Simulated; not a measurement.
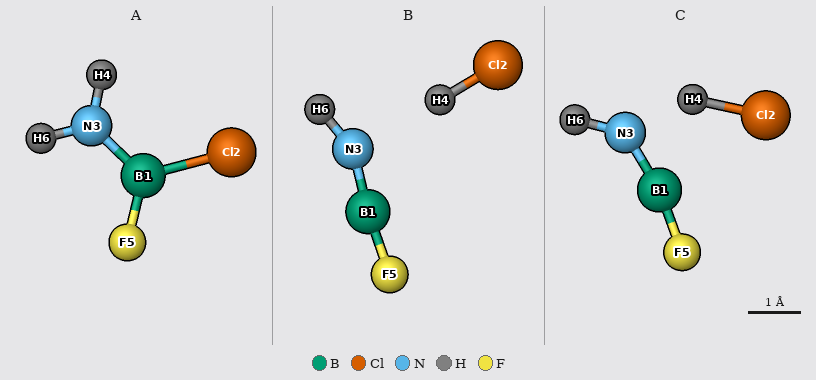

Three geometries of BNH₂ClF: a saddle point and the two minima that it joins, in shuffled order. The picture is a ball-and-stick view, seen face on. Sticks join atoms that are closer than about 1.2 times the sum of their covalent radii (a little more with hydrogen).

Stationary points at PBE0-D4/def2-TZVP, single-point energies with CCSD(T)/CBS, CAM-B3LYP-D4, r2SCAN0-D4 (def2-TZVPP where no basis is named). The energies are electronic, without zero-point or thermal terms, and both ends are the minima reached downhill from the saddle, with any fragments still in contact. CCSD(T)/CBS stands for a frozen-core estimate: MP2 correlation extrapolated from def2-TZVPP and def2-QZVPP, CCSD(T) minus MP2 from the smaller set.

Which frame is the transition state, what reaction does it lead through, and what barrier is to be expected?

Answer. Frame C is the saddle point. Counted by bonded pieces, A holds BH₂NClF and B holds BHNF + HCl. From A over the saddle to B, a bond forms: Cl2–H4 (2.92 → 1.45 → 1.30 Å). Bonds break: B1–Cl2 (1.77 → 2.51 → 3.79 Å), N3–H4 (1.00 → 1.45 → 1.93 Å). The saddle has one imaginary mode, 768i cm⁻¹. With CCSD(T)/CBS the barrier is 75.2 kcal/mol from A and 12.1 kcal/mol from B, and B lies 63.1 kcal/mol above A. By Pauling bond orders of the changing bonds the saddle lies closer to B, the higher end, as Hammond's postulate suggests.

```
       level  barrier from A (kcal/mol)  barrier from B (kcal/mol)  B less A (kcal/mol)
 CCSD(T)/CBS                       75.2                       12.1                 63.1
CAM-B3LYP-D4                       74.7                       11.5                 63.2
  r2SCAN0-D4                       75.8                        8.5                 67.3
```

Wall-clock times with 6 atoms in the input, where recorded: CAM-B3LYP-D4/def2-TZVPP (3 runs), 1.8 to 1.9 s each; r2SCAN0-D4/def2-TZVPP (3 runs), 2.7 to 3 s each; PBE0-D4/def2-TZVP vibrational analysis (3 runs), 31 to 45 s each. They ran on 2 threads of Arm Neoverse V2. Launch command: `dft run in.yaml --threads 2 --pin off --events-out ev --progress --plain --max-ram 4352MiB`. This isn't a like-for-like benchmark. The hosts were shared, and the program was a development build.
